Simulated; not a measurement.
Consider C.

```yaml
crystal:
  lattice:
    - [3.53162, 0.00000, 0.00000]
    - [0.00000, 3.53162, 0.00000]
    - [0.00000, 0.00000, 3.53162]
  atoms:
    - { symbol: C, position: [0.00000, 0.00000, 0.00000] }
    - { symbol: C, position: [0.00000, 0.50000, 0.50000] }
    - { symbol: C, position: [0.50000, 0.00000, 0.50000] }
    - { symbol: C, position: [0.50000, 0.50000, 0.00000] }
    - { symbol: C, position: [0.25000, 0.25000, 0.25000] }
    - { symbol: C, position: [0.25000, 0.75000, 0.75000] }
    - { symbol: C, position: [0.75000, 0.25000, 0.75000] }
    - { symbol: C, position: [0.75000, 0.75000, 0.25000] }
```

Space group Fd-3m; a generated structure, not necessarily the stable one; PAW files of the earlier set (soft_1).

Theory: DFT LDA, scalar-relativistic, plane waves, PAW.

What will maps of the valence pseudo-density and electron localisation function show?

C–C (1.53 Å): the density is about 1.7 e/Å³ at the midpoint; the ELF peaks at about 0.95 between the atoms (a shared electron pair).

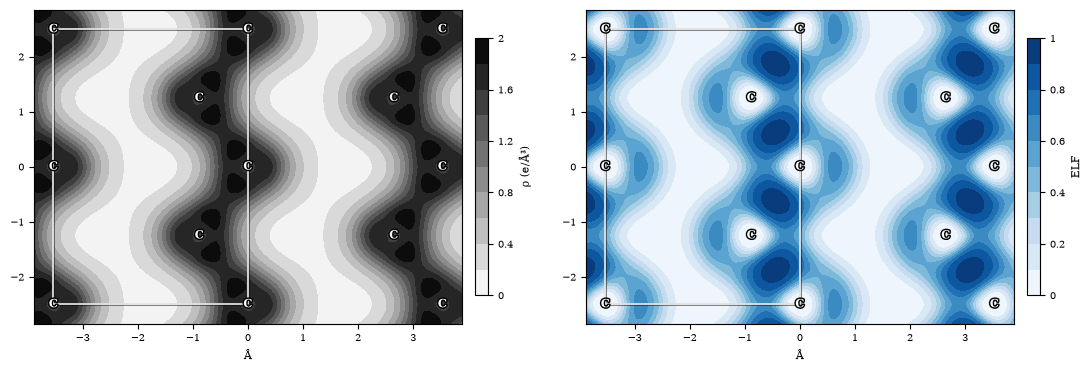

Computed valence pseudo-density and electron localisation function on the (101) plane of the conventional cell, in this order. 

In a PAW calculation such maps are meaningful between the atoms, not at the nuclei.

Time and hardware: the LDA cell relaxation behind this (8 atoms in its input) took 0.61 s on 8 threads of AMD EPYC 9R45 (Zen 5), with a peak memory of 0.42 GiB. Command: `dft run input.yaml --threads 8 --pin off --max-ram 20480MiB --backend cpu --events-out ev --progress --plain --runs-dir out`. The host was shared, so the time is rough. The program was a development build.
